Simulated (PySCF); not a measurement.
**C₆H₁₄N₂Si₂: density, localisation and related maps**

```json
{"atom": "N", "x (Å)": "-3.4975", "y (Å)": "2.1997", "z (Å)": "-0.5555"}
{"atom": "C", "x (Å)": "-3.1076", "y (Å)": "1.1443", "z (Å)": "-0.8272"}
{"atom": "C", "x (Å)": "-2.6077", "y (Å)": "-0.1889", "z (Å)": "-1.1550"}
{"atom": "C", "x (Å)": "-2.5984", "y (Å)": "-1.1105", "z (Å)": "0.0760"}
{"atom": "C", "x (Å)": "-1.2833", "y (Å)": "-0.7641", "z (Å)": "0.7933"}
{"atom": "N", "x (Å)": "-0.4799", "y (Å)": "-0.0718", "z (Å)": "-0.2058"}
{"atom": "Si", "x (Å)": "0.9886", "y (Å)": "0.7842", "z (Å)": "0.1542"}
{"atom": "C", "x (Å)": "2.5313", "y (Å)": "-0.2933", "z (Å)": "0.1770"}
{"atom": "Si", "x (Å)": "4.1383", "y (Å)": "0.5993", "z (Å)": "0.5773"}
{"atom": "C", "x (Å)": "-1.1104", "y (Å)": "-0.1472", "z (Å)": "-1.5003"}
{"atom": "H", "x (Å)": "-3.2190", "y (Å)": "-0.5952", "z (Å)": "-1.9757"}
{"atom": "H", "x (Å)": "-2.5868", "y (Å)": "-2.1526", "z (Å)": "-0.2766"}
{"atom": "H", "x (Å)": "-3.4827", "y (Å)": "-0.9831", "z (Å)": "0.7147"}
{"atom": "H", "x (Å)": "-1.4582", "y (Å)": "-0.1117", "z (Å)": "1.6672"}
{"atom": "H", "x (Å)": "-0.8040", "y (Å)": "-1.6865", "z (Å)": "1.1715"}
{"atom": "H", "x (Å)": "1.1457", "y (Å)": "1.8300", "z (Å)": "-0.9024"}
{"atom": "H", "x (Å)": "0.8276", "y (Å)": "1.4017", "z (Å)": "1.5077"}
{"atom": "H", "x (Å)": "2.3875", "y (Å)": "-1.1037", "z (Å)": "0.9130"}
{"atom": "H", "x (Å)": "2.6383", "y (Å)": "-0.7729", "z (Å)": "-0.8119"}
{"atom": "H", "x (Å)": "4.4072", "y (Å)": "1.6656", "z (Å)": "-0.4368"}
{"atom": "H", "x (Å)": "5.2935", "y (Å)": "-0.3509", "z (Å)": "0.5775"}
{"atom": "H", "x (Å)": "4.0601", "y (Å)": "1.2446", "z (Å)": "1.9243"}
{"atom": "H", "x (Å)": "-0.8621", "y (Å)": "-1.0707", "z (Å)": "-2.0643"}
{"atom": "H", "x (Å)": "-0.8392", "y (Å)": "0.7106", "z (Å)": "-2.1347"}
```

Geometry: PBE0-D3(BJ)/def2-SVP.

Theory: PySCF 2.14.0, PBE0/pcSseg-1, SCF density, gas phase, non-relativistic.

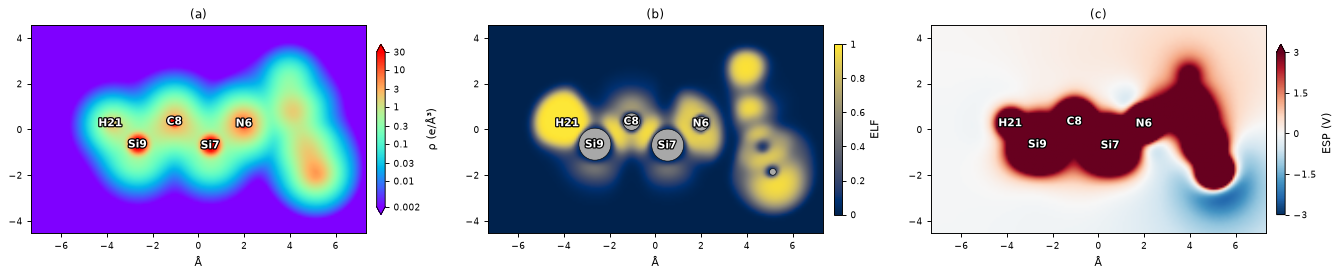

Figure 1. (a) electron density; (b) ELF; (c) electrostatic potential on the plane of atoms C8, Si9 and H21. Grey discs cover the atomic cores in the ELF map.

Q: Read the bonding off the picture.

A: Atoms in the plane: N, Si, C and H. Si–N (1.74 Å): ρ at the midpoint is about 1.1 e/Å³; the ELF peaks at about 0.90 between the atoms: a shared but strongly polarised pair. C–Si (1.88 Å): the density is about 0.91 e/Å³ at the midpoint; the ELF peaks at about 0.95 between the atoms; localised, covalent bonding. Si–H (1.50 Å): ρ at the midpoint is about 0.77 e/Å³; the ELF climbs to about 1 towards the hydrogen, as it does in any bond to H. The ELF also peaks beside N1, away from the bonds: lone-pair regions. In this plane, outside the dense part of the molecule, the potential is most negative (−2.3 V) near N1, which lies off the plane.

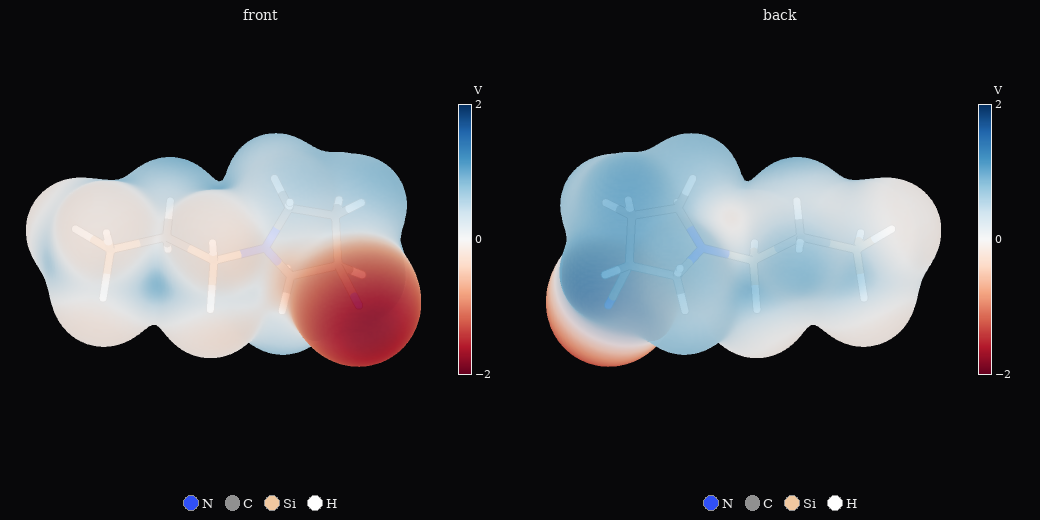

Figure 2. The molecular electrostatic potential painted on the density surface at 0.001 e/bohr³, seen from the front and from behind; red is negative and blue positive.

Q: Where is the surface potential most negative and most positive?

A: The most negative region (about −1.7 V, or −39 kcal/mol for a unit charge) lies over N1, the most positive (about +1.1 V, or +25 kcal/mol for a unit charge) over H11. N1 is a likely acceptor of a hydrogen bond.

Run time: the PBE0/pcSseg-1 NMR shielding run behind this (24 atoms in its input) took 86 s (wall time) on one thread of Arm Neoverse V2, with a peak memory of 1.4 GiB. The host was shared with other jobs, which can slow a run.
